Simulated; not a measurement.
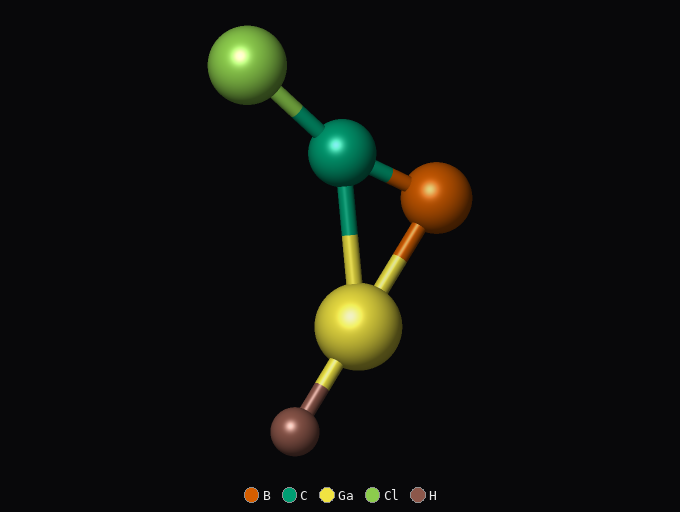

The picture shows a molecular structure as a ball-and-stick model.

Which formula does it have?

CHBClGa, 5 atoms: 1 carbon, 1 hydrogen, 1 boron, 1 chlorine and 1 gallium.

How many bonds of each kind are drawn?

1 C–B, 1 Ga–H, 1 C–Ga, 1 B–Ga, 1 C–Cl. Sticks follow a distance rule.

Which point group does it belong to?

Cs.

More results for the same structure follow; atom numbers are the same in all pictures, views and colours differ. The geometry was computed by an optimisation with PBE0-D4/def2-TZVP. No frequency run is at hand to confirm it as a minimum.

## Electronic properties

No frequency run is at hand to confirm it as a minimum. Level of theory: RKS PBE0-D4/def2-TZVPP.

Estimate the HOMO energy (Kohn–Sham orbital).

−6.89 eV.

Estimate the HOMO–LUMO gap.

4.95 eV.

## Dipole moment

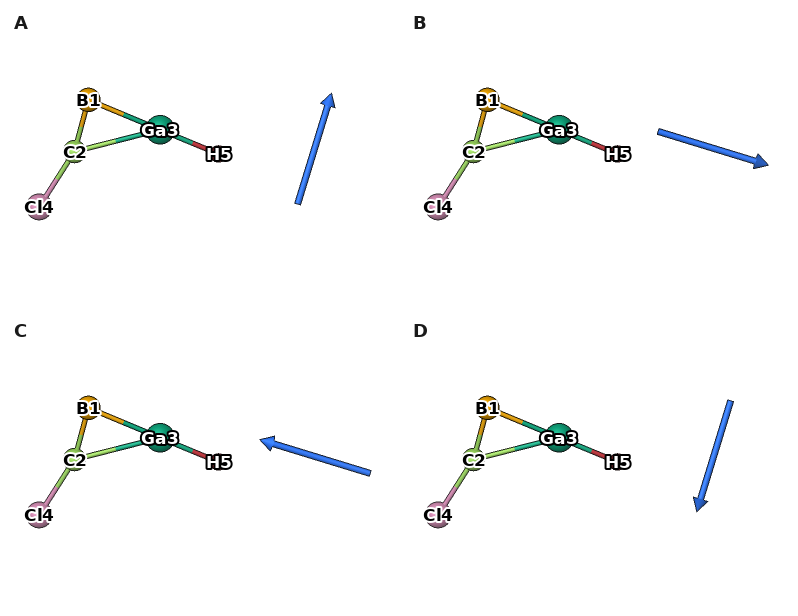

The same molecule four times, each with an arrow. No frequency run is at hand to confirm it as a minimum. Method: RKS PBE0-D4/def2-TZVP.

Which arrow points along the dipole moment, from the negative to the positive end?

B. The dipole moment is 2.46 D; it points from the side of Cl4 to the side of H5 (the outermost atoms at the two ends).

## Charges

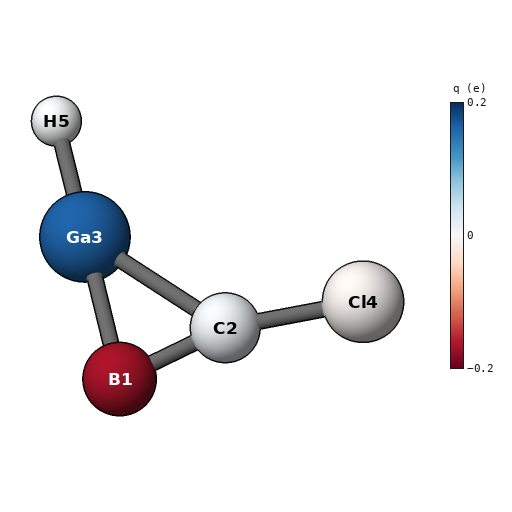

Atoms are coloured by their Mulliken charges. No frequency run is at hand to confirm it as a minimum. Properties computed with RKS PBE0-D4/def2-TZVP.

Give the Mulliken charges atom by atom.

```csv
atom,value (e)
B1,−0.16
C2,0.01
Ga3,0.16
Cl4,−0.01
H5,0.00
```

Mulliken values depend strongly on the basis set and can even reverse the polarity of a bond.

Wall-clock times with 5 atoms in the input: PBE0-D4/def2-TZVPP, 6 s; PBE0-D4/def2-TZVP, 24 s. They ran on 2 threads of Arm Neoverse V1. Launch command: `dft run in.yaml --threads 2 --pin off --events-out ev --progress --plain --max-ram 4352MiB`. This isn't a like-for-like benchmark. The hosts were shared, and the program was a development build.
